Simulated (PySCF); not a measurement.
**NMR shielding calculation of C₆H₆O₃**

The run: NMR shielding calculation of C₆H₆O₃. Method and program: GIAO PBE0/pcSseg-1 NMR shielding, non-relativistic, gas phase (PySCF 2.14.0).

The geometry comes from this level: GFN2-xTB. Figures and captions count atoms from 1; the log counts them from 0 in places.

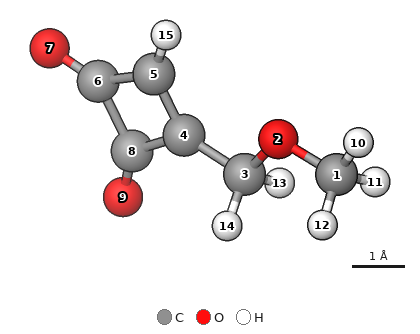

**Figure 1.** The input geometry (ball-and-stick view, seen at a tilt; atoms are numbered from 1 in the order of the input). Bond lengths as drawn: C–C 1.36 to 1.55 Å, C–H 1.07 to 1.11 Å and C–O 1.19 to 1.41 Å.

**Key numbers**

```tsv
quantity	value
outcome	converged
total energy	−457.283237 hartree
HOMO	−7.23 eV
LUMO	−2.16 eV
dipole moment	5.65 D
isotropic shielding, C	−29.4 to 125.6 ppm
isotropic shielding, O	−283.4 to 320.9 ppm
isotropic shielding, H	21.9 to 28.2 ppm
hardware	1 CPU thread, shared host
wall time	32 s
peak memory	0.81 GiB
```

**The input**
```
{"job": {"kind": "nmr", "xc": "PBE0", "basis": "pcSseg-1"}, "charge": 0, "multiplicity": 1}
C     -2.689141     0.409903    -0.233100
O     -1.342343     0.649539     0.095014
C     -0.508262    -0.443639    -0.184638
C      0.889474    -0.147267     0.179263
C      1.548281     0.913664     0.714936
C      2.871055     0.241810     0.681308
O      3.991630     0.516581     0.985398
C      2.132470    -0.976157     0.071581
O      2.391857    -2.074984    -0.314723
H     -3.235021     1.313222     0.028660
H     -3.092117    -0.437544     0.334475
H     -2.808118     0.208570    -1.304566
H     -0.833230    -1.342256     0.370971
H     -0.544773    -0.706895    -1.257593
H      1.223821     1.883441     1.041308
```

The first line tells a small driver script what to run in PySCF; the rest is the geometry in Å.

Launch command:
```bash
OMP_NUM_THREADS=1 python <driver script> task.json out
```

**The program's output**
```
coarse grid: 13496 points
cycle   1  E = -456.9276527745  dE =  1.786e+00  |g| = 1.171e+00  |ddm| = 3.750e+00
cycle   2  E = -455.6249750323  dE =  1.303e+00  |g| = 2.843e+00  |ddm| = 4.366e+00
cycle   3  E = -457.1824620580  dE = -1.557e+00  |g| = 2.628e-01  |ddm| = 3.431e+00
cycle   4  E = -457.1921297413  dE = -9.668e-03  |g| = 1.635e-01  |ddm| = 3.475e-01
cycle   5  E = -457.1969292489  dE = -4.800e-03  |g| = 3.076e-02  |ddm| = 1.507e-01
cycle   6  E = -457.1971248865  dE = -1.956e-04  |g| = 8.263e-03  |ddm| = 3.129e-02
cycle   7  E = -457.1971360949  dE = -1.121e-05  |g| = 3.744e-03  |ddm| = 9.354e-03
cycle   8  E = -457.1971392341  dE = -3.139e-06  |g| = 1.069e-03  |ddm| = 4.731e-03
final grid: 133104 points
cycle   9  E = -457.2831745655  dE =  5.761e-06  |g| = 1.831e-02  |ddm| = 3.332e-02
cycle  10  E = -457.2829537575  dE =  2.208e-04  |g| = 3.877e-02  |ddm| = 4.698e-02
cycle  11  E = -457.2832342193  dE = -2.805e-04  |g| = 4.014e-03  |ddm| = 3.496e-02
cycle  12  E = -457.2832371636  dE = -2.944e-06  |g| = 4.325e-04  |ddm| = 2.831e-03
cycle  13  E = -457.2832371969  dE = -3.324e-08  |g| = 1.381e-04  |ddm| = 4.722e-04
cycle  14  E = -457.2832372010  dE = -4.118e-09  |g| = 3.635e-05  |ddm| = 1.835e-04
cycle  15  E = -457.2832372013  dE = -2.506e-10  |g| = 1.603e-05  |ddm| = 5.176e-05
```

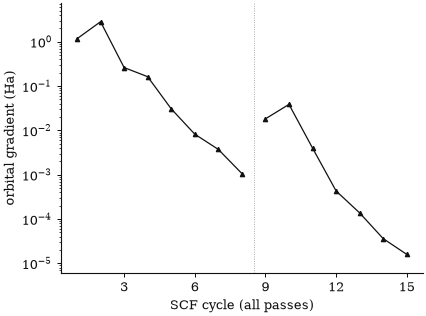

**Figure 2.** Convergence of the self-consistent field: orbital gradient against the SCF cycle. The dotted line marks the change from a coarse to the final integration grid. The first 8 cycles use a coarse grid, the final grid takes over at cycle 9, and the field converges after 15 cycles in all.

```
converged SCF energy = -457.2832372013

GIAO shielding tensors (ppm)
atom      isotropic    diamagn.    paramagn.     s11        s22        s33       span
  0 C      125.560     242.739    -117.179     96.140     97.440    183.099     86.959
  1 O      320.931     397.804     -76.873    295.151    314.909    352.734     57.583
  2 C      113.898     246.102    -132.204     89.236     95.113    157.345     68.110
  3 C      -29.382     257.455    -286.837   -145.041    -68.815    125.709    270.750
  4 C       -9.338     246.525    -255.863   -130.100    -41.113    143.198    273.297
  5 C      -11.363     262.680    -274.044    -85.416      1.510     49.817    135.233
  6 O     -272.742     393.122    -665.864   -837.311   -295.161    314.245   1151.556
  7 C      -16.556     245.246    -261.803    -82.482    -14.459     47.272    129.754
  8 O     -283.404     398.195    -681.599   -870.660   -302.860    323.308   1193.968
  9 H       27.613      27.760      -0.147     23.675     25.521     33.643      9.968
 10 H       28.195      28.044       0.151     24.826     25.780     33.980      9.154
 11 H       28.185      28.159       0.025     24.805     25.767     33.982      9.176
 12 H       27.002      30.158      -3.157     23.693     25.459     31.853      8.160
 13 H       26.992      30.323      -3.331     23.668     25.444     31.864      8.196
 14 H       21.865      31.413      -9.548     13.817     24.148     27.630     13.812
```

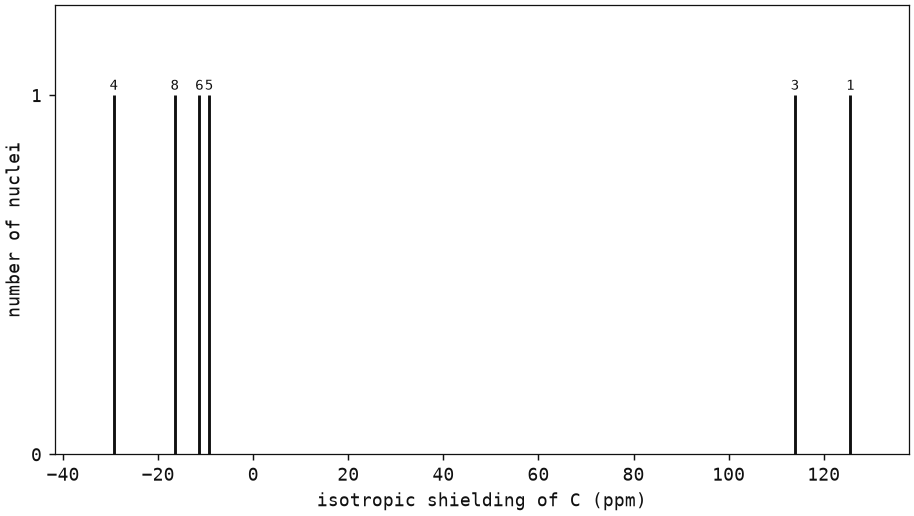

**Figure 3.** Isotropic shieldings of the carbon nuclei in this fixed geometry, labelled by atom number; shielding grows to the right, so chemical shift grows to the left. The least shielded is C4 (−29.4 ppm), the most shielded C1 (125.6 ppm).

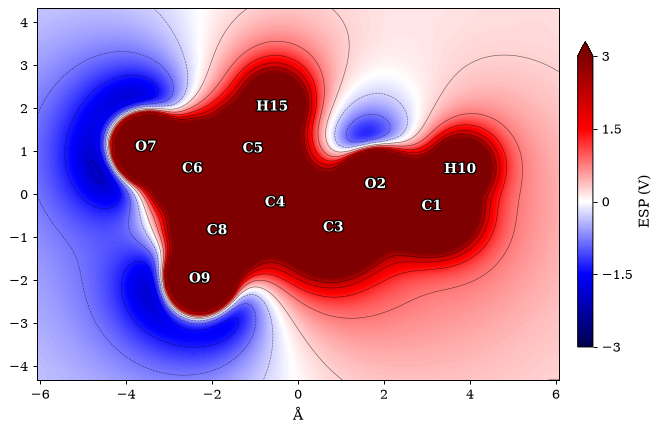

**Figure 4.** Molecular electrostatic potential on the plane of atoms C6, C8 and O9.

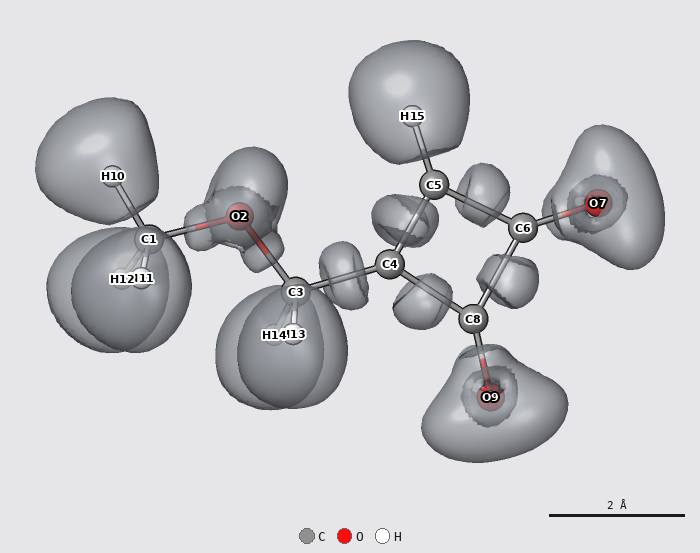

**Figure 5.** Isosurface of the electron localisation function at 0.75 (grey), seen at an oblique angle. Core shells and regions of very low density are left out. Values along the shortest contacts: C–O (1.19 Å): the ELF peaks at about 0.90 between the atoms; a multiple bond by its length, whose ELF region spreads away from the axis. C–C (1.36 Å): the ELF peaks at about 0.90 between the atoms (a double or triple bond).

Hardware: one thread of Arm Neoverse V1. The machine was shared with other jobs.
